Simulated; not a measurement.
**AuC3N3: one candidate of a structure search**

Aim: relax a trial structure of AuC3N3 and see where it ends.

Method: DFT PBE, scalar-relativistic, plane waves, PAW.

## (1) The structure to begin with

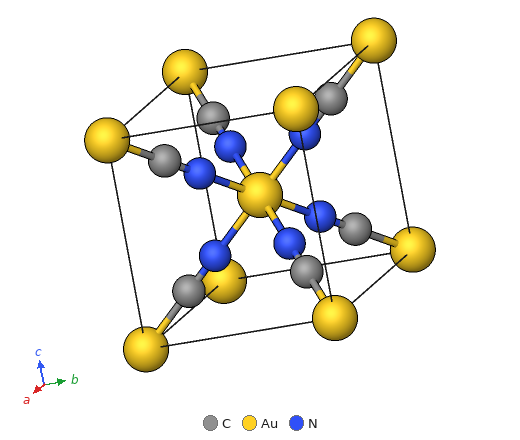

Start, viewed slightly off an axis; carbon grey, gold amber, nitrogen blue. Atoms on the faces are drawn again on the opposite ones.

As a file:

```xyz
14
Lattice="0.0000 5.0945 5.0945 5.0945 0.0000 5.0945 5.0945 5.0945 0.0000" Properties=species:S:1:pos:R:3 pbc="T T T"
C     1.9170    5.0945    5.0945
C     5.0945    1.9170    5.0945
C     5.0945    5.0945    1.9170
C     8.2720    5.0945    5.0945
C     5.0945    8.2720    5.0945
C     5.0945    5.0945    8.2720
Au    0.0000    0.0000    0.0000
Au    5.0945    5.0945    5.0945
N     3.0870    5.0945    5.0945
N     5.0945    3.0870    5.0945
N     5.0945    5.0945    3.0870
N     7.1020    5.0945    5.0945
N     5.0945    7.1020    5.0945
N     5.0945    5.0945    7.1020
```

A structure generator made this guess: cyanide-bridged rock-salt net of two metals, 0 guest cations a cell (Fm-3m, No. 225). The dimensions are guesses.

## (2) A first look at the guess

Input file input.yaml:

```yaml
crystal:
  lattice:
    - [0.0, 5.0945, 5.0945]
    - [5.0945, 0.0, 5.0945]
    - [5.0945, 5.0945, 0.0]
  atoms:
    - { symbol: C, position: [0.81185592, 0.18814408, 0.18814408] }
    - { symbol: C, position: [0.18814408, 0.81185592, 0.18814408] }
    - { symbol: C, position: [0.18814408, 0.18814408, 0.81185592] }
    - { symbol: C, position: [0.18814408, 0.81185592, 0.81185592] }
    - { symbol: C, position: [0.81185592, 0.18814408, 0.81185592] }
    - { symbol: C, position: [0.81185592, 0.81185592, 0.18814408] }
    - { symbol: Au, position: [0.0, 0.0, 0.0] }
    - { symbol: Au, position: [0.5, 0.5, 0.5] }
    - { symbol: "N", position: [0.6970262, 0.3029738, 0.3029738] }
    - { symbol: "N", position: [0.3029738, 0.6970262, 0.3029738] }
    - { symbol: "N", position: [0.3029738, 0.3029738, 0.6970262] }
    - { symbol: "N", position: [0.3029738, 0.6970262, 0.6970262] }
    - { symbol: "N", position: [0.6970262, 0.3029738, 0.6970262] }
    - { symbol: "N", position: [0.6970262, 0.6970262, 0.3029738] }
basis:
  ecutwfc: 420
kpoints:
  mp_grid: { grid: [4, 4, 4] }
hamiltonian:
  xc: pbe
scf:
  occupations: { method: gaussian, width: 0.1 }
  lower_state_search: "off"
output:
  forces: true
  stress: true
  eigenvalues: true
```

Started as:

```bash
$ dft run input.yaml --threads 1 --pin off --max-ram 2560MiB --backend cpu --events-out ev --progress --plain --runs-dir out
```

Output, shortened:

```text
Warning: RAYON_NUM_THREADS=1 ignored (pool sized by the plan → 1); use --threads N
[...]
Pseudopotentials: kind: paw
Pseudopotential: C, paw, valence charge 4, recommended cutoff 420 eV (normal), C.paw
Pseudopotential: Au, paw, valence charge 19, recommended cutoff 420 eV (normal), Au.paw
Pseudopotential: N, paw, valence charge 5, recommended cutoff 420 eV (normal), N.paw
Functional definition: PBE
[...]
Crystal: 14 atoms, lattice volume = 264.445 Å³
Basis set: ecut = 420 eV, 5065 PW (Γ), exchange–correlation on 100×100×100 points (8 copies of the dense FFT grid, shifted against one another)
Bands: 60, of which v1, the nominal top of the filled ones, is band 46 counted from 1 (45 counted from 0)
Symmetry: 48 space group operations
Space group: Fm-3m (ITA 225), of the structure as read, at distance tolerance 6.4e-5 Å
k-points: 8 of 64
[...]
SCF iter   1: F=—  HF=-30090.545745 eV  |F-HF|=—  |Δ(HF+E_count)|=         —  Δρ=3.91e-2  dr2=6.49e0  ethr=1.77e-3  ⟨swp⟩=6.1  Hψ=1921  notcnv=0
[...]
SCF iter  14: F=-30089.736177 eV  HF=-30089.736177 eV  |F-HF|=2.61e-8  |Δ(HF+E_count)|=   5.52e-8  Δρ=1.45e-6  dr2=9.80e-9  ethr=1.09e-10  ⟨swp⟩=15.0  Hψ=2488  notcnv=0
[...]
SCF converged after 14 iterations
Free energy (F): -30089.736177 eV
[...]
E sigma→0 (E₀):  -30089.736117 eV
Entropy (-TS):   -0.000119 eV (-0.009 meV/atom)
Fermi energy:    4.975387 eV
[...]
--- Forces (eV/Å), atoms counted from 1 ---
  atom   1  C      4.58513723     0.00000000    -0.00000000
  atom   2  C     -0.00000000     4.58513723     0.00000000
  atom   3  C      0.00000000     0.00000000     4.58513723
  atom   4  C     -4.58513723    -0.00000000     0.00000000
  atom   5  C      0.00000000    -4.58513723    -0.00000000
  atom   6  C      0.00000000     0.00000000    -4.58513723
  atom   7  Au    -0.00000000     0.00000000    -0.00000000
  atom   8  Au     0.00000000    -0.00000000    -0.00000000
[...]
--- Stress (GPa, compression-positive) ---
       23.026878       0.000000       0.000000
        0.000000      23.026878       0.000000
        0.000000      -0.000000      23.026878
  P = ⅓ Tr σ = 23.0269 GPa (230.269 kbar)
--- Band table (eV; the first three rows and the last of 8) ---
[...]
```

Run time: 5.3 s. Hardware: 1 thread of Intel Xeon 6975P-C (Granite Rapids), shared host; peak memory 0.56 GiB.

From the probe: pressure 23.0 GPa, largest force 4.59 eV/Å, gap on this mesh 0.48 eV. A guess like this is first relaxed loosely on the coarse mesh.

## (3) Coarse relaxation

Edit input.yaml of step 2 so:

```diff
@@ -33 +33,6 @@
   eigenvalues: true
+relax:
+  adjacent_minimum: "off"
+  f_tol: 0.04
+  max_steps: 70
+  cell: { stress_tol: 0.4 }
```

Started as:

```bash
$ dft run input.yaml --threads 1 --pin off --max-ram 2560MiB --backend cpu --events-out ev --progress --plain --runs-dir out
```

Output:

```text
Warning: RAYON_NUM_THREADS=1 ignored (pool sized by the plan → 1); use --threads N
Engine: dft, x86_64-unknown-linux-gnu
Pseudopotentials: kind: paw
Pseudopotential: C, paw, valence charge 4, recommended cutoff 420 eV (normal), C.paw
Pseudopotential: Au, paw, valence charge 19, recommended cutoff 420 eV (normal), Au.paw
Pseudopotential: N, paw, valence charge 5, recommended cutoff 420 eV (normal), N.paw
Functional definition: PBE
  parameter kappa = 0.804
  parameter beta = 0.06672455060314922
  exchange = pbe_x(kappa = kappa, mu = beta*pi^2/3)
  correlation = pbe_c(beta = beta)
Crystal: 14 atoms, lattice volume = 264.445 Å³
Basis set: ecut = 420 eV, 5065 PW (Γ), exchange–correlation on 100×100×100 points (8 copies of the dense FFT grid, shifted against one another)
Bands: 60, of which v1, the nominal top of the filled ones, is band 46 counted from 1 (45 counted from 0)
Symmetry: 48 space group operations
Space group: Fm-3m (ITA 225), of the structure as read, at distance tolerance 6.4e-5 Å
k-points: 8 of 64
Non-local potential: C, projectors of the file, l = 0: 2, l = 1: 2, l = 2: 1
Non-local potential: Au, projectors of the file, l = 0: 3, l = 1: 2, l = 2: 2, l = 3: 1
Non-local potential: N, projectors of the file, l = 0: 2, l = 1: 2, l = 2: 1
PAW form: soft (Blöchl's): semilocal exchange-correlation on the pseudo side does not see the compensation charge
PAW one-centre angular grid: C, 110 points (default); XC on 64 Gauss nodes
PAW one-centre angular grid: Au, 590 points (default); XC on 64 Gauss nodes
PAW one-centre angular grid: N, 110 points (default); XC on 64 Gauss nodes
Initial density: superposition of atomic densities (neutral atoms: chi_scale 0, normalization atom), corrected by the library's trained network
Initial wavefunctions: pseudopotential atomic-orbital guess
Functional: x = pbe(κ = 0.804, μ = 0.2195149727645171), c = pbe(β = 0.06672455060314922)
SCF iter   1: F=—  HF=-30090.545745 eV  |F-HF|=—  |Δ(HF+E_count)|=         —  Δρ=3.91e-2  dr2=6.49e0  ethr=1.77e-3  ⟨swp⟩=6.1  Hψ=1921  notcnv=0
preconditioner: auto → Resta (q_TF=auto, 2.288 Å⁻¹)  ε∞=3.8  [insulator: Δε(μ)=1.470 eV  Ē_g=11.910 eV  σ=0.100 eV  W_gap=1.00  n_scr=58 (ndim 8)  ℏωp=19.9 eV  f_vac=0.371  D(μ)=0.00/eV (n_scr^D=0)  ε∞_Penn≈3.8]
SCF iter   2: F=—  HF=-30091.964440 eV  |F-HF|=—  |Δ(HF+E_count)|=    1.42e0  Δρ=8.51e-2  dr2=4.69e1  ethr=1.77e-3  ⟨swp⟩=3.0  Hψ=986  notcnv=0  defer=59  recentre
SCF iter   3: F=—  HF=-30090.064114 eV  |F-HF|=—  |Δ(HF+E_count)|=    1.90e0  Δρ=2.70e-2  dr2=3.09e0  ethr=1.77e-3  ⟨swp⟩=3.0  Hψ=991  notcnv=0  defer=21
SCF iter   4: F=—  HF=-30089.767174 eV  |F-HF|=—  |Δ(HF+E_count)|=   2.97e-1  Δρ=1.20e-2  dr2=2.47e-1  ethr=1.77e-3  ⟨swp⟩=2.0  Hψ=575  notcnv=0  defer=44
SCF iter   5: F=—  HF=-30090.097155 eV  |F-HF|=—  |Δ(HF+E_count)|=   3.30e-1  Δρ=4.35e-2  dr2=1.15e1  ethr=2.69e-4  ⟨swp⟩=2.5  Hψ=738  notcnv=0  defer=55  recentre
SCF iter   6: F=—  HF=-30089.750582 eV  |F-HF|=—  |Δ(HF+E_count)|=   3.47e-1  Δρ=5.95e-3  dr2=2.10e-1  ethr=2.69e-4  ⟨swp⟩=2.0  Hψ=638  notcnv=0  defer=54
SCF iter   7: F=—  HF=-30089.759206 eV  |F-HF|=—  |Δ(HF+E_count)|=   8.62e-3  Δρ=8.02e-3  dr2=3.85e-1  ethr=2.29e-4  ⟨swp⟩=1.0  Hψ=443  notcnv=0  defer=54
SCF iter   8: F=—  HF=-30089.752868 eV  |F-HF|=—  |Δ(HF+E_count)|=   6.34e-3  Δρ=6.73e-3  dr2=2.69e-1  ethr=2.29e-4  ⟨swp⟩=1.0  Hψ=425  notcnv=0  defer=54
SCF iter   9: F=—  HF=-30089.737524 eV  |F-HF|=—  |Δ(HF+E_count)|=   1.53e-2  Δρ=1.61e-3  dr2=1.56e-2  ethr=2.29e-4  ⟨swp⟩=1.0  Hψ=425  notcnv=0  defer=54
SCF iter  10: F=—  HF=-30089.736670 eV  |F-HF|=—  |Δ(HF+E_count)|=   8.54e-4  Δρ=8.33e-4  dr2=4.36e-3  ethr=1.69e-5  ⟨swp⟩=1.0  Hψ=425  notcnv=0  defer=54
SCF iter  11: F=—  HF=-30089.736405 eV  |F-HF|=—  |Δ(HF+E_count)|=   2.65e-4  Δρ=1.83e-4  dr2=1.51e-4  ethr=4.74e-6  ⟨swp⟩=1.0  Hψ=425  notcnv=0  defer=54
SCF iter  12: F=—  HF=-30089.736410 eV  |F-HF|=—  |Δ(HF+E_count)|=   4.74e-6  Δρ=6.19e-5  dr2=2.37e-5  ethr=1.64e-7  ⟨swp⟩=2.0  Hψ=652  notcnv=0  defer=54
SCF iter  13: F=—  HF=-30089.736177 eV  |F-HF|=—  |Δ(HF+E_count)|=   2.33e-4  Δρ=6.66e-6  dr2=4.40e-8  ethr=1.09e-10  ⟨swp⟩=11.6  Hψ=2724  notcnv=0
SCF iter  14: F=-30089.736177 eV  HF=-30089.736177 eV  |F-HF|=2.33e-8  |Δ(HF+E_count)|=   2.26e-8  Δρ=2.22e-6  dr2=2.14e-8  ethr=4.78e-11  ⟨swp⟩=3.8  Hψ=1624  notcnv=0
SCF 1 converged in 14 iterations: F = -30089.736177 eV  dr2 = 2.14e-8
relax step   1: F+E_penalty+E_count = -30089.73617689 eV  Δ(F+E_penalty+E_count) = +0.000e0 eV  max|allowed force component| = 4.585e0 eV/Å  Δτ_max = 0.0000 Å  P = +23.027 GPa  Ω = 264.445 Å³  (14 SCF iters, dr2 threshold 1.00e-7 eV, accepted)
[... from here on, the SCF cycles and remarks between the steps are left out ...]
relax step   2: F+E_penalty+E_count = -30094.26675198 eV  Δ(F+E_penalty+E_count) = -4.531e0 eV  max|allowed force component| = 5.065e-1 eV/Å  Δτ_max = 0.0471 Å  P = +7.715 GPa  Ω = 305.032 Å³  energy of the carried Pulay correction = -7.865e-2 eV  (8 SCF iters, dr2 threshold 1.40e-6 eV, accepted)
relax step   3: F+E_penalty+E_count = -30094.94061371 eV  Δ(F+E_penalty+E_count) = -6.739e-1 eV  max|allowed force component| = 6.815e-1 eV/Å  Δτ_max = 0.0243 Å  P = +1.634 GPa  Ω = 327.626 Å³  energy of the carried Pulay correction = -1.178e-1 eV  (11 SCF iters, dr2 threshold 1.40e-6 eV, accepted)
relax step   4: F+E_penalty+E_count = -30095.02767122 eV  Δ(F+E_penalty+E_count) = -8.706e-2 eV  max|allowed force component| = 1.958e-1 eV/Å  Δτ_max = 0.0210 Å  P = +0.265 GPa  Ω = 337.439 Å³  energy of the carried Pulay correction = -1.339e-1 eV  (10 SCF iters, dr2 threshold 1.40e-6 eV, accepted)
relax step   5: F+E_penalty+E_count = -30095.03925460 eV  Δ(F+E_penalty+E_count) = -1.158e-2 eV  max|allowed force component| = 1.172e-1 eV/Å  Δτ_max = 0.0127 Å  P = -0.221 GPa  Ω = 340.526 Å³  energy of the carried Pulay correction = -1.389e-1 eV  (9 SCF iters, dr2 threshold 1.40e-6 eV, accepted)
relax step   6: F+E_penalty+E_count = -30095.04572399 eV  Δ(F+E_penalty+E_count) = -6.469e-3 eV  max|allowed force component| = 6.936e-2 eV/Å  Δτ_max = 0.0148 Å  P = +0.152 GPa  Ω = 340.461 Å³  energy of the carried Pulay correction = -1.388e-1 eV  (10 SCF iters, dr2 threshold 8.58e-7 eV, accepted)
relax step   7: F+E_penalty+E_count = -30095.04539357 eV  Δ(F+E_penalty+E_count) = +3.304e-4 eV  max|allowed force component| = 1.169e-2 eV/Å  Δτ_max = 0.0016 Å  P = -0.020 GPa  Ω = 340.883 Å³  energy of the carried Pulay correction = -1.394e-1 eV  (6 SCF iters, dr2 threshold 3.01e-7 eV, accepted)
relax step   8: F+E_penalty+E_count = -30095.51841765 eV  Δ(F+E_penalty+E_count) = -4.730e-1 eV  max|allowed force component| = 3.375e-2 eV/Å  Δτ_max = 0.0000 Å  P = +1.585 GPa  Ω = 340.883 Å³  stress off target by 1.58e0 GPa  SCF on the basis re-selected at this cell (its energy is not comparable with the rows above)  (9 SCF iters)
relax step   9: F+E_penalty+E_count = -30095.56142714 eV  Δ(F+E_penalty+E_count) = -4.301e-2 eV  max|allowed force component| = 3.111e-2 eV/Å  Δτ_max = 0.0252 Å  P = +0.097 GPa  Ω = 353.736 Å³  energy of the carried Pulay correction = -2.440e-2 eV  (8 SCF iters, dr2 threshold 1.40e-6 eV, accepted)
relax step  10: F+E_penalty+E_count = -30095.58603595 eV  Δ(F+E_penalty+E_count) = -2.461e-2 eV  max|allowed force component| = 3.293e-2 eV/Å  Δτ_max = 0.0000 Å  P = +0.105 GPa  Ω = 353.736 Å³  stress off target by 1.05e-1 GPa  SCF on the basis re-selected at this cell (its energy is not comparable with the rows above)  (6 SCF iters)
basis re-selected at this cell: Δ(F+E_penalty+E_count) = -2.461e-2 eV, ΔP = +0.008 GPa vs the last step (what re-selecting the basis moved, of the pressure what is left beyond the Pulay correction that the steps carried, after the strain that the cell walked since its last selection, with what the two solves' SCF thresholds leave and, on support functions, any second-order correction that the steps lacked; it is no measure of the basis error at this ecutwfc). This SCF's stress stands 1.05e-1 GPa from its target on what of the cell is left free (relax.cell.stress_tol is 4.00e-1 GPa) and its largest allowed force component is 3.29e-2 eV/Å (relax.f_tol is 4.00e-2 eV/Å): within both
SCF converged after 6 iterations
Free energy (F): -30095.586036 eV
Harris-Foulkes:  -30095.586036 eV  (|F-HF|=5.32e-9)
Internal energy: -30095.586034 eV  (E = F + TS)
E sigma→0 (E₀):  -30095.586035 eV
Entropy (-TS):   -0.000002 eV (-0.000 meV/atom)
Fermi energy:    0.632452 eV
--- Per-component energies (eV) ---
  E_band       = -1626.567748
  E_kinetic    = 2474.365032
  E_local      = -13709.547659  (includes V_loc(G=0)·N_el)
  E_nonlocal   = 600.663596
  E_hartree    = 5603.771783
  E_xc         = -1079.145272
  E_vxc        = -1329.793961  (∫ρ·V_xc dr)
  E_paw        = -20767.598949  (= ΣΔE_a)
  E_vpaw       = -869.800089  (= ΣTr[D̂ρ^β])
  E_aug_tail   = 0.003397  (compensation charges beyond the density's cutoff)
  E_ewald      = -3218.097963
  E_smearing   = -0.000002  (= −TS)
  E_closure    = 0.000000  (closes the sum)
  Σ components = -30095.586036   (vs F -30095.586036, Δ=0.00e0)
--- Forces (eV/Å), atoms counted from 1 ---
  atom   1  C      0.01982341    -0.00000000    -0.00000000
  atom   2  C     -0.00000000     0.01982341    -0.00000000
  atom   3  C      0.00000000     0.00000000     0.01982341
  atom   4  C     -0.01982341     0.00000000     0.00000000
  atom   5  C      0.00000000    -0.01982341     0.00000000
  atom   6  C     -0.00000000    -0.00000000    -0.01982341
  atom   7  Au     0.00000000    -0.00000000     0.00000000
  atom   8  Au     0.00000000    -0.00000000     0.00000000
  atom   9  N     -0.03293001    -0.00000000    -0.00000000
  atom  10  N     -0.00000000    -0.03293001    -0.00000000
  atom  11  N      0.00000000     0.00000000    -0.03293001
  atom  12  N      0.03293001     0.00000000     0.00000000
  atom  13  N      0.00000000     0.03293001     0.00000000
  atom  14  N      0.00000000    -0.00000000     0.03293001
  max |Σ_I F_I| component: 2.40e-17 eV/Å
--- Stress (GPa, compression-positive) ---
        0.104573      -0.000000       0.000000
       -0.000000       0.104573      -0.000000
        0.000000      -0.000000       0.104573
  P = ⅓ Tr σ = 0.1046 GPa (1.046 kbar)
--- Band table (eV; the first three rows and the last of 8) ---
  k-point 0: bands = ["-109.0357", "-103.3966", "-60.3541", "-60.3541", "-60.3541", "-54.9003", "-54.9003", "-54.9003", "-17.6707", "-17.5387", "-17.5387", "-17.5387", "-17.5184", "-17.5184", "-10.1429", "-9.8012", "-9.8012", "-7.2429", "-7.2429", "-7.2429", "-6.8802", "-6.8802", "-6.8802", "-6.4184", "-5.8475", "-5.8475", "-4.2642", "-4.2642", "-4.2642", "-3.8032", "-3.8032", "-3.8032", "-3.4927", "-3.4927", "-3.4927", "-3.4819", "-3.4819", "-3.4819", "-3.1362", "-3.1362", "-3.1362", "-1.6838", "-1.6838", "-1.6838", "-0.2370", "-0.2370", "1.4995", "1.4995", "4.0103", "4.0103", "4.0103", "4.2603", "4.2603", "4.2603", "4.5256", "4.8401", "4.8401", "4.8401", "5.1792", "6.1596"]
[... 3 lines left out ...]
--- Relaxed structure (8 steps of the walk, 8 accepted, 2 SCFs on fresh bases) ---
  F+E_penalty+E_count = -30095.58603595 eV   max|allowed force component| = 3.293e-2 eV/Å   (the final SCF, on the basis selected at the relaxed cell)
  cell:  # Å, volume = 353.7358 Å³
    - [-3.0623982469781842e-33, 5.613275121104437, 5.613275121104437]
    - [5.613275121104437, -1.7105322744607315e-33, 5.613275121104437]
    - [5.613275121104437, 5.613275121104437, 7.135113149814106e-33]
  atoms:
    - { symbol: C, position: [0.8147340065639166, 0.1852659934360834, 0.1852659934360834] }
    - { symbol: C, position: [0.1852659934360834, 0.8147340065639166, 0.1852659934360834] }
    - { symbol: C, position: [0.18526599343608338, 0.18526599343608338, 0.8147340065639166] }
    - { symbol: C, position: [0.1852659934360833, 0.8147340065639167, 0.8147340065639166] }
    - { symbol: C, position: [0.8147340065639167, 0.1852659934360833, 0.8147340065639166] }
    - { symbol: C, position: [0.8147340065639167, 0.8147340065639167, 0.1852659934360833] }
    - { symbol: Au, position: [2.4322076693027474e-19, 3.8915322708844223e-19, -2.9186492031633153e-19] }
    - { symbol: Au, position: [0.5, 0.5, 0.5] }
    - { symbol: N, position: [0.7111016885793477, 0.2888983114206522, 0.28889831142065225] }
    - { symbol: N, position: [0.2888983114206522, 0.7111016885793477, 0.28889831142065225] }
    - { symbol: N, position: [0.2888983114206522, 0.2888983114206522, 0.7111016885793477] }
    - { symbol: N, position: [0.28889831142065214, 0.7111016885793479, 0.711101688579348] }
    - { symbol: N, position: [0.7111016885793479, 0.28889831142065214, 0.711101688579348] }
    - { symbol: N, position: [0.7111016885793479, 0.7111016885793479, 0.28889831142065214] }
```

It took 50 s on 1 thread of Intel Xeon 6975P-C (Granite Rapids), shared host; peak memory 0.64 GiB.

Step by step:

| step | energy from step 1 (eV/cell) | largest force component (eV/Å) | pressure (GPa) | volume (Å³) |
| --- | --- | --- | --- | --- |
| 1 | 0.0000 | 4.5852 | 23.03 | 264.44 |
| 2 | -4.5306 | 0.5065 | 7.72 | 305.03 |
| 3 | -5.2044 | 0.6815 | 1.63 | 327.63 |
| 4 | -5.2915 | 0.1958 | 0.27 | 337.44 |
| 5 | -5.3031 | 0.1172 | -0.22 | 340.53 |
| 6 | -5.3095 | 0.0694 | 0.15 | 340.46 |
| 7 | -5.3092 | 0.0117 | -0.02 | 340.88 |
| 8 | -5.7822 | 0.0338 | 1.58 | 340.88 |
| 9 | -5.8253 | 0.0311 | 0.10 | 353.74 |
| 10 | -5.8499 | 0.0329 | 0.10 | 353.74 |

Step 1 is the start. Steps 8, 10 each repeat the geometry before them on a plane-wave basis chosen anew, so the energy can jump there without any move.

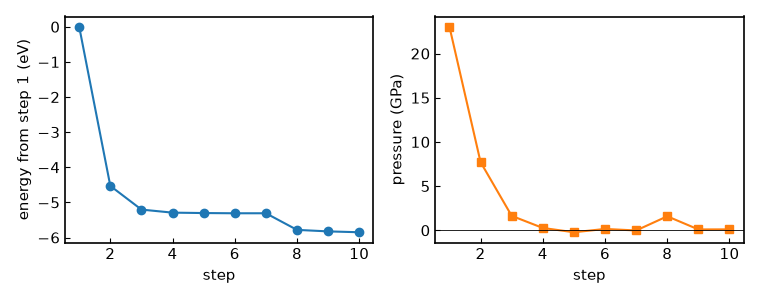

Energy and pressure along the relaxation.

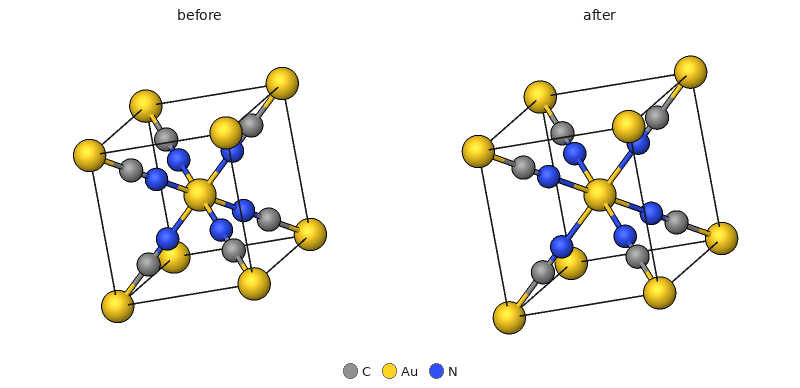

Before and after, at one scale.

|  | before | after | change |
| --- | --- | --- | --- |
| a (Å) | 7.205 | 7.938 | +10.2 % |
| b (Å) | 7.205 | 7.938 | +10.2 % |
| c (Å) | 7.205 | 7.938 | +10.2 % |
| volume (Å³/atom) | 18.89 | 25.27 | +33.8 % |
| shortest distance (Å) | 1.170 | 1.163 | -0.6 % |
| space group (0.01 Å) | Fm-3m | Fm-3m | same |

The run keeps the 48 symmetry operations of the start, so it could not have lowered the symmetry.

(Continued in part 2 of 2.)
